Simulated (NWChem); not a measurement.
CHF3O3S (charge +1): single-point calculation (part 1 of 2)

The run: single-point calculation of CHF3O3S, charge +1, multiplicity 2. Method and program: SVWN5/6-31G*, UKS (NWChem 7.3.0).

The run did not end well. The geometry is that of the parent species in another charge or spin state. The geometry comes from this level: PBE0-D4/def2-TZVP.

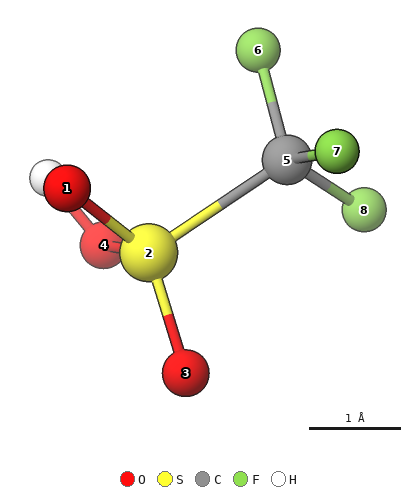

Fig. 1: The structure as given in the input (ball-and-stick view, seen at a tilt; atoms are numbered from 1 in the order of the input).

The input
```
echo
start geom
title "CHF3O3S"
memory 2200 mb
charge 1

geometry noautosym nocenter noautoz
   O      1.462890    -0.581870     0.985740
   S      0.298500    -0.778940     0.194370
   O      0.144480    -1.837650    -0.729970
   O     -0.972740    -0.777950     1.128120
   C      0.003130     0.796730    -0.725230
   F     -0.076560     1.801740     0.138180
   F      1.014380     1.004120    -1.547510
   F     -1.120920     0.723830    -1.412290
   H     -0.753170    -0.350000     1.968590
end

basis spherical bse
   * library 6-31G*
end

dft
   xc slater vwn_5
   mult 2
   grid fine
   convergence energy 1e-08
   maxiter 100
   mulliken
end

task dft energy
```

Run on 1 thread of Intel Xeon @ 2.90GHz (Ice Lake), 32 GiB of memory available, shared host.

Command:
```bash
nwchem geom.nw > geom.out
```

Log
```
============================== echo of input deck ==============================
echo
start geom
title "CHF3O3S"
memory 2200 mb
charge 1

geometry noautosym nocenter noautoz
   O      1.462890    -0.581870     0.985740
   S      0.298500    -0.778940     0.194370
   O      0.144480    -1.837650    -0.729970
   O     -0.972740    -0.777950     1.128120
   C      0.003130     0.796730    -0.725230
   F     -0.076560     1.801740     0.138180
   F      1.014380     1.004120    -1.547510
   F     -1.120920     0.723830    -1.412290
   H     -0.753170    -0.350000     1.968590
end

basis spherical bse
   * library 6-31G*
end

dft
   xc slater vwn_5
   mult 2
   grid fine
   convergence energy 1e-08
   maxiter 100
   mulliken
end

task dft energy
================================================================================

             Northwest Computational Chemistry Package (NWChem) 7.3.0
             --------------------------------------------------------

           Job information
           ---------------

    nwchem branch   = 7.3.0
    use scalapack   = T
    input           = geom.nw
    prefix          = geom.
    data base       = ./geom.db
    status          = startup
    nproc           =        1

           Memory information
           ------------------

    heap     =     72089600 doubles =      550.0 Mbytes
    stack    =     72089597 doubles =      550.0 Mbytes
    global   =    144179200 doubles =     1100.0 Mbytes (distinct from heap & stack)
    total    =    288358397 doubles =     2200.0 Mbytes
    verify   = yes
    hardfail = no

           Directory information
           ---------------------

  0 permanent = .
  0 scratch   = .

                                NWChem Input Module
                                -------------------

                                      CHF3O3S
                                      -------

 Scaling coordinates for geometry "geometry" by  1.889725989
 (inverse scale =  0.529177249)

                             Geometry "geometry" -> ""
                             -------------------------

 Output coordinates in angstroms (scale by  1.889725989 to convert to a.u.)

  No.       Tag          Charge          X              Y              Z
 ---- ---------------- ---------- -------------- -------------- --------------
    1 O                    8.0000     1.46289000    -0.58187000     0.98574000
    2 S                   16.0000     0.29850000    -0.77894000     0.19437000
    3 O                    8.0000     0.14448000    -1.83765000    -0.72997000
    4 O                    8.0000    -0.97274000    -0.77795000     1.12812000
    5 C                    6.0000     0.00313000     0.79673000    -0.72523000
    6 F                    9.0000    -0.07656000     1.80174000     0.13818000
    7 F                    9.0000     1.01438000     1.00412000    -1.54751000
    8 F                    9.0000    -1.12092000     0.72383000    -1.41229000
    9 H                    1.0000    -0.75317000    -0.35000000     1.96859000

      Atomic Mass
      -----------

      O                 15.994910
      S                 31.972070
      C                 12.000000
      F                 18.998400
      H                  1.007825

 Effective nuclear repulsion energy (a.u.)     572.2655714349

            Nuclear Dipole moment (a.u.)
            ----------------------------
        X                 Y               Z
 ---------------- ---------------- ----------------
    14.1176704292    -3.4869412914   -25.6933381503

            XYZ format geometry
            -------------------
     9
 geometry
 O                     1.46289000    -0.58187000     0.98574000
 S                     0.29850000    -0.77894000     0.19437000
 O                     0.14448000    -1.83765000    -0.72997000
 O                    -0.97274000    -0.77795000     1.12812000
 C                     0.00313000     0.79673000    -0.72523000
 F                    -0.07656000     1.80174000     0.13818000
 F                     1.01438000     1.00412000    -1.54751000
 F                    -1.12092000     0.72383000    -1.41229000
 H                    -0.75317000    -0.35000000     1.96859000

 ==============================================================================
                                internuclear distances
 ------------------------------------------------------------------------------
       center one      |      center two      | atomic units |  angstroms
 ------------------------------------------------------------------------------
    2 S                |   1 O                |     2.68641  |     1.42159
    3 O                |   2 S                |     2.67180  |     1.41386
    4 O                |   2 S                |     2.98070  |     1.57732
    5 C                |   2 S                |     3.49249  |     1.84815
    6 F                |   5 C                |     2.50834  |     1.32736
    7 F                |   5 C                |     2.49400  |     1.31977
    8 F                |   5 C                |     2.49333  |     1.31941
    9 H                |   4 O                |     1.82996  |     0.96837
 ------------------------------------------------------------------------------
                         number of included internuclear distances:          8
 ==============================================================================

 ==============================================================================
                                 internuclear angles
 ------------------------------------------------------------------------------
        center 1       |       center 2       |       center 3       |  degrees
 ------------------------------------------------------------------------------
    1 O                |   2 S                |   3 O                |   123.85
    1 O                |   2 S                |   4 O                |   109.30
    1 O                |   2 S                |   5 C                |   106.84
    3 O                |   2 S                |   4 O                |   107.44
    3 O                |   2 S                |   5 C                |   107.20
    4 O                |   2 S                |   5 C                |    99.51
    2 S                |   4 O                |   9 H                |   109.35
    2 S                |   5 C                |   6 F                |   109.36
    2 S                |   5 C                |   7 F                |   108.76
    2 S                |   5 C                |   8 F                |   110.37
    6 F                |   5 C                |   7 F                |   109.41
    6 F                |   5 C                |   8 F                |   109.23
    7 F                |   5 C                |   8 F                |   109.70
 ------------------------------------------------------------------------------
                            number of included internuclear angles:         13
 ==============================================================================

 Summary of "ao basis" -> "" (spherical)
 ------------------------------------------------------------------------------
       Tag                 Description            Shells   Functions and Types
 ---------------- ------------------------------  ------  ---------------------
 *                           6-31G*                   on all atoms

                                 NWChem DFT Module
                                 -----------------

                                      CHF3O3S

                      Basis "ao basis" -> "ao basis" (spherical)
                      -----
  [basis functions not shown]

 Summary of "ao basis" -> "ao basis" (spherical)
 ------------------------------------------------------------------------------
       Tag                 Description            Shells   Functions and Types
 ---------------- ------------------------------  ------  ---------------------
 O                           6-31G*                  6       14   3s2p1d
 S                           6-31G*                  8       18   4s3p1d
 C                           6-31G*                  6       14   3s2p1d
 F                           6-31G*                  6       14   3s2p1d
 H                           6-31G*                  2        2   2s

 Summary of "ao basis" -> "ao basis" (spherical)
 ------------------------------------------------------------------------------
       Tag                 Description            Shells   Functions and Types
 ---------------- ------------------------------  ------  ---------------------
 O                           6-31G*                  6       14   3s2p1d
 S                           6-31G*                  8       18   4s3p1d
 C                           6-31G*                  6       14   3s2p1d
 F                           6-31G*                  6       14   3s2p1d
 H                           6-31G*                  2        2   2s

  Caching 1-el integrals
  itol2e modified to match energy
  convergence criterion.
  tol_rho modified to match energy
  convergence criterion.

            General Information
            -------------------
          SCF calculation type: DFT
          Wavefunction type:  spin polarized.
          No. of atoms     :     9
          No. of electrons :    73
           Alpha electrons :    37
            Beta electrons :    36
          Charge           :     1
          Spin multiplicity:     2
          Use of symmetry is: off; symmetry adaption is: off
          Maximum number of iterations: 100
          AO basis - number of functions:   118
                     number of shells:    52
          Convergence on energy requested:  1.00D-08
          Convergence on density requested:  1.00D-05
          Convergence on gradient requested:  5.00D-04

              XC Information
              --------------
                        Slater Exchange Functional  1.000 local
                      VWN V Correlation Functional  1.000 local

             Grid Information
             ----------------
          Grid used for XC integration:  fine
          Radial quadrature: Mura-Knowles
          Angular quadrature: Lebedev.
          Tag              B.-S. Rad. Rad. Pts. Rad. Cut. Ang. Pts.
          ---              ---------- --------- --------- ---------
          O                   0.60       70           9.0       590
          S                   1.00      123           7.0       770
          C                   0.70       70           9.0       590
          F                   0.50       70          11.0       590
          H                   0.35       60           9.0       590
          Grid pruning is: on
          Number of quadrature shells:   673
          Spatial weights used:  Erf1

          Convergence Information
          -----------------------
          Convergence aids based upon iterative change in
          total energy or number of iterations.
          Levelshifting, if invoked, occurs when the
          HOMO/LUMO gap drops below (HL_TOL):  1.00D-02
          DIIS, if invoked, will attempt to extrapolate
          using up to (NFOCK): 10 stored Fock matrices.

                    Damping( 0%)  Levelshifting(0.5)       DIIS
                  --------------- ------------------- ---------------
          dE  on:    start            ASAP                start
          dE off:    2 iters        100 iters           100 iters

      Screening Tolerance Information
      -------------------------------
          Density screening/tol_rho:  1.00D-11
          AO Gaussian exp screening on grid/accAOfunc:  18
          CD Gaussian exp screening on grid/accCDfunc:  20
          XC Gaussian exp screening on grid/accXCfunc:  20
          Schwarz screening/accCoul:  1.00D-09

      Superposition of Atomic Density Guess
      -------------------------------------

 Sum of atomic energies:        -957.99422023

 Renormalizing density from      74.00 to     73

      Non-variational initial energy
      ------------------------------

 Total energy =    -952.883715
 1-e energy   =   -2435.615448
 2-e energy   =     910.466162
 HOMO         =      -0.645740
 LUMO         =      -0.161185
```

The NWChem run behind this (9 atoms in its input) was stopped at its time limit after 5.8 min of wall time on one thread of Intel Xeon Platinum 8375C (Ice Lake). The machine was shared with other jobs, which can slow a run.
